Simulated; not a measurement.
# Geometry relaxation of CH₅Si

System: CH₅Si, multiplicity 2, SMILES C[SiH2].
Method: wB97X-V/def2-SVP, UKS.

The geometry comes from this level: PBE0-D4/def2-TZVP. Figures and captions count atoms from 1; the log counts them from 0 in places.

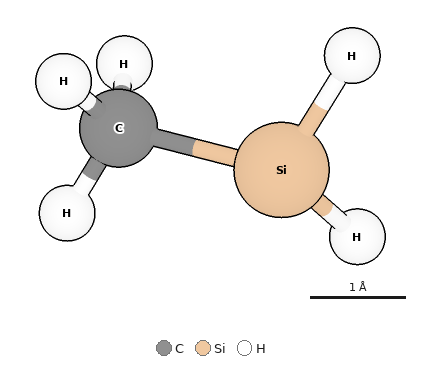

*The input geometry (ball-and-stick view, seen at a tilt).*

Bond lengths as drawn: C–H 1.09 Å, C–Si 1.87 Å and H–Si 1.49 Å.

## Input file
```yaml
crystal:
  periodic: [false, false, false]
  atoms:
    - {symbol: C, position_ang: [-0.122600, -0.803200, 0.095200]}
    - {symbol: Si, position_ang: [0.176200, 1.034800, 0.314000]}
    - {symbol: H, position_ang: [-0.204800, -1.054900, -0.966600]}
    - {symbol: H, position_ang: [0.699200, -1.383300, 0.519500]}
    - {symbol: H, position_ang: [-1.047100, -1.107700, 0.589500]}
    - {symbol: H, position_ang: [-0.951500, 1.846400, -0.225700]}
    - {symbol: H, position_ang: [1.450600, 1.468000, -0.326000]}
basis:
  gaussian: {orbitals: def2-SVP}
magnetization: {spin_polarized: true, initial_magnetization: 1}
hamiltonian: {xc: {name: wB97X-V}}
relax: {}
```

Launched with:
```bash
dft run run.yaml --threads 1 --pin off --max-ram 3480MiB --events-out events.jsonl --progress --plain --runs-dir runs
```

## Output
```
The last accepted step is kept in runs//last_step.txt (removed where the run ends without a failure and the disk answers)
Functional definition: wB97X-V
  name "wB97X-V"
  parameter omega = 0.3/bohr
  parameter cx = 0.167
  parameter cx1 = 0.603
  parameter cx2 = 1.194
  parameter css0 = 0.556
  parameter css1 = -0.257
  parameter cos0 = 1.219
  parameter cos1 = -1.850
  parameter b = 6.0
  parameter c = 0.01
  exchange = spin_sum(e_x_unif_sr(omega)*poly(b97_u_x, 1 - cx, cx1, cx2)) + cx*exact_x_sr(omega) + exact_x_lr(omega)
  correlation = spin_sum(e_c_pw_same_spin*poly(b97_u_same, css0, css1))
      + integral(e_c_pw_opposite_spin*poly(b97_u_opposite, cos0, cos1)) + vv10(b, c)
609 factors; integrals over basis functions are off by at most 3.9e-4 eV
238 factors; integrals over basis functions are off by at most 4.9e-7 eV
mean field evaluation 1: about -8988.0384 eV, gradient 1.9e1 eV
mean field evaluation 2: about -8988.9396 eV, gradient 1.3e1 eV
mean field evaluation 4: about -8989.7871 eV, gradient 1.9e-1 eV
mean field evaluation 8: about -8989.7931 eV, gradient 5.8e-3 eV
mean field evaluation 16: about -8989.7931 eV, gradient 2.2e-5 eV
mean field -8989.79305627 eV, -330.3688013172 hartree, gradient 2.2e-5 eV, S^2 0.751149; 0 other end points of the search recorded, 0 dependent functions left out
the calculation of the forces begins
reference -8989.79305529 eV, -330.3688012812 hartree; 13, 12 occupied and 44, 45 virtual orbitals, 609 factors
relax step   1: F+E_penalty+E_count = -8989.79305627 eV  Δ(F+E_penalty+E_count) = +0.000e0 eV  max|allowed force component| = 3.296e-1 eV/Å  Δτ_max = 0.0000 Å  (24 SCF iters, accepted)
these checks for a lower state are left out or cut short: starts, cluster_reference, orbital_swaps, neighbouring_geometries, increment
609 factors; integrals over basis functions are off by at most 3.9e-4 eV
238 factors; integrals over basis functions are off by at most 5.0e-7 eV
mean field -8989.79986749 eV, -330.3690516249 hartree, gradient 1.3e-5 eV, S^2 0.751148; 0 other end points of the search recorded, 0 dependent functions left out
the calculation of the forces begins
reference -8989.79986650 eV, -330.3690515887 hartree; 13, 12 occupied and 44, 45 virtual orbitals, 609 factors
relax step   2: F+E_penalty+E_count = -8989.79986749 eV  Δ(F+E_penalty+E_count) = -6.811e-3 eV  max|allowed force component| = 8.430e-2 eV/Å  Δτ_max = 0.0094 Å  (26 SCF iters, accepted)
these checks for a lower state are left out or cut short: starts, cluster_reference, orbital_swaps, neighbouring_geometries, increment
609 factors; integrals over basis functions are off by at most 4.0e-4 eV
238 factors; integrals over basis functions are off by at most 5.0e-7 eV
mean field -8989.80022972 eV, -330.3690649368 hartree, gradient 9.2e-6 eV, S^2 0.751126; 0 other end points of the search recorded, 0 dependent functions left out
the calculation of the forces begins
reference -8989.80022874 eV, -330.3690649006 hartree; 13, 12 occupied and 44, 45 virtual orbitals, 609 factors
relax step   3: F+E_penalty+E_count = -8989.80022972 eV  Δ(F+E_penalty+E_count) = -3.622e-4 eV  max|allowed force component| = 5.162e-2 eV/Å  Δτ_max = 0.0106 Å  (24 SCF iters, accepted)
these checks for a lower state are left out or cut short: starts, cluster_reference, orbital_swaps, neighbouring_geometries, increment
609 factors; integrals over basis functions are off by at most 4.0e-4 eV
238 factors; integrals over basis functions are off by at most 5.0e-7 eV
mean field evaluation 32: about -8989.8005 eV, gradient 1.4e-5 eV
mean field -8989.80051580 eV, -330.3690754500 hartree, gradient 1.4e-5 eV, S^2 0.751144; 0 other end points of the search recorded, 0 dependent functions left out
the calculation of the forces begins
reference -8989.80051481 eV, -330.3690754138 hartree; 13, 12 occupied and 44, 45 virtual orbitals, 609 factors
relax step   4: F+E_penalty+E_count = -8989.80051580 eV  Δ(F+E_penalty+E_count) = -2.861e-4 eV  max|allowed force component| = 5.306e-3 eV/Å  Δτ_max = 0.0068 Å  (23 SCF iters, accepted)
```

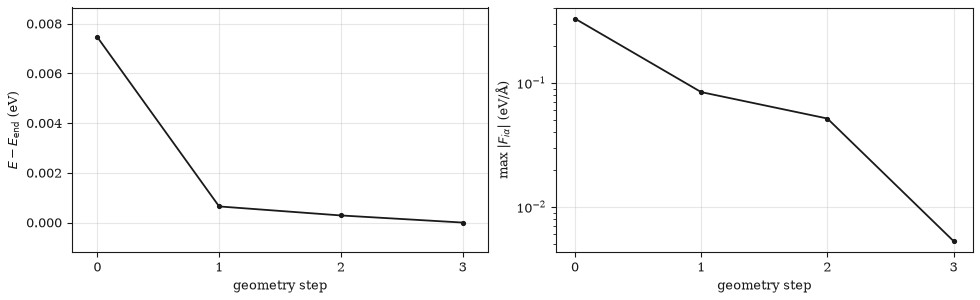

*Progress of the relaxation, step by step (the first geometry is step 0 here and step 1 in the log).*

The largest moves after the best rigid fit, 0.014 Å, are those of H4 and H5. By element the largest moves are H 0.014 Å, Si 0.010 Å, C 0.004 Å. Distances before and after: C1–Si2 1.875 → 1.888 Å, C1–H3 1.094 → 1.104 Å, Si2–H6 1.491 → 1.497 Å. The energy falls by 0.007 eV in 3 geometry steps. The largest force component goes from 0.33 to 0.0053 eV/Å. (Atoms are counted from 1 in the order of the input.)

```
609 factors; integrals over basis functions are off by at most 4.0e-4 eV
238 factors; integrals over basis functions are off by at most 5.0e-7 eV
mean field -8989.80051580 eV, -330.3690754500 hartree, gradient 1.4e-5 eV, S^2 0.751144; 1 other end points of the search recorded, 0 dependent functions left out
the calculation of the forces begins
reference -8989.80051481 eV, -330.3690754138 hartree; 13, 12 occupied and 44, 45 virtual orbitals, 609 factors
Total energy: -8989.80051481 eV, -330.3690754138 hartree
Atom 0 at    -0.122936    -0.805892     0.097557 Å, force     0.000442     0.003469    -0.003341 eV/Å
Atom 1 at     0.177676     1.044665     0.317109 Å, force    -0.000491    -0.003815     0.005306 eV/Å
Atom 2 at    -0.206170    -1.058108    -0.974354 Å, force    -0.000450    -0.002512     0.000228 eV/Å
Atom 3 at     0.705367    -1.395046     0.522898 Å, force    -0.000085     0.003837    -0.000470 eV/Å
Atom 4 at    -1.055825    -1.117382     0.594342 Å, force     0.001284     0.003614    -0.000448 eV/Å
Atom 5 at    -0.955648     1.856010    -0.229016 Å, force     0.003303    -0.002859    -0.000835 eV/Å
Atom 6 at     1.457536     1.475853    -0.328637 Å, force    -0.004004    -0.001732    -0.000440 eV/Å
Dipole moment:    -0.026545    -0.164653    -0.014932 e Å
```

## Trajectory as extended XYZ (Å, eV, eV/Å), 4 frames, from step=1 to step=4
```
7
Properties=species:S:1:pos:R:3:forces:R:3 step=1 energy=-8989.79306
C    -0.1226   -0.8032    0.0952    0.0287   0.1608   0.0188
Si    0.1762    1.0348    0.3140    0.0251   0.1421   0.1162
H    -0.2048   -1.0549   -0.9666   -0.0270  -0.0851  -0.3296
H     0.6992   -1.3833    0.5195    0.2575  -0.1992   0.1317
H    -1.0471   -1.1077    0.5895   -0.2970  -0.1125   0.1550
H    -0.9515    1.8464   -0.2257   -0.0876   0.0614  -0.0418
H     1.4506    1.4680   -0.3260    0.1004   0.0323  -0.0502
7
Properties=species:S:1:pos:R:3:forces:R:3 step=2 energy=-8989.79987
C    -0.1228   -0.8048    0.0963    0.0023   0.0104  -0.0004
Si    0.1770    1.0403    0.3152    0.0137   0.0788   0.0436
H    -0.2057   -1.0584   -0.9726   -0.0075  -0.0248  -0.0843
H     0.7039   -1.3908    0.5224    0.0633  -0.0505   0.0317
H    -1.0535   -1.1135    0.5931   -0.0736  -0.0294   0.0376
H    -0.9546    1.8536   -0.2270   -0.0201   0.0109  -0.0133
H     1.4557    1.4738   -0.3274    0.0220   0.0046  -0.0150
7
Properties=species:S:1:pos:R:3:forces:R:3 step=3 energy=-8989.80023
C    -0.1226   -0.8040    0.0973    0.0022   0.0064   0.0275
Si    0.1782    1.0467    0.3235   -0.0100  -0.0497  -0.0516
H    -0.2058   -1.0556   -0.9749    0.0021   0.0136   0.0010
H     0.7052   -1.3938    0.5222    0.0031  -0.0036   0.0004
H    -1.0553   -1.1162    0.5936   -0.0039  -0.0024   0.0007
H    -0.9550    1.8513   -0.2312   -0.0059   0.0193   0.0113
H     1.4554    1.4716   -0.3306    0.0124   0.0163   0.0107
7
Properties=species:S:1:pos:R:3:forces:R:3 step=4 energy=-8989.80052
C    -0.1229   -0.8059    0.0976    0.0004   0.0035  -0.0033
Si    0.1777    1.0447    0.3171   -0.0005  -0.0038   0.0053
H    -0.2062   -1.0581   -0.9744   -0.0004  -0.0025   0.0002
H     0.7054   -1.3950    0.5229   -0.0001   0.0038  -0.0005
H    -1.0558   -1.1174    0.5943    0.0013   0.0036  -0.0004
H    -0.9556    1.8560   -0.2290    0.0033  -0.0029  -0.0008
H     1.4575    1.4759   -0.3286   -0.0040  -0.0017  -0.0004
```

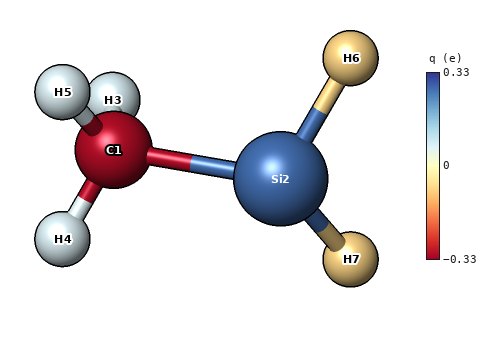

*Mulliken charges, as the colour of each atom (ball-and-stick view, seen at a tilt; atoms are numbered from 1 in the order of the input).*

By element: C −0.31, Si +0.27 and H −0.08 to +0.07 e.

## Results in brief

```tsv
quantity	value
outcome	converged
total energy	−330.369075 hartree
basis functions	57
largest force	0.007 eV/Å
⟨S²⟩	0.751
SCF solution under orbital rotations	stable
dipole moment	0.80 D
hardware	1 thread of Intel Xeon (Granite Rapids), 32 GiB of memory available, shared host
wall time	17 s
peak memory	0.22 GiB
```
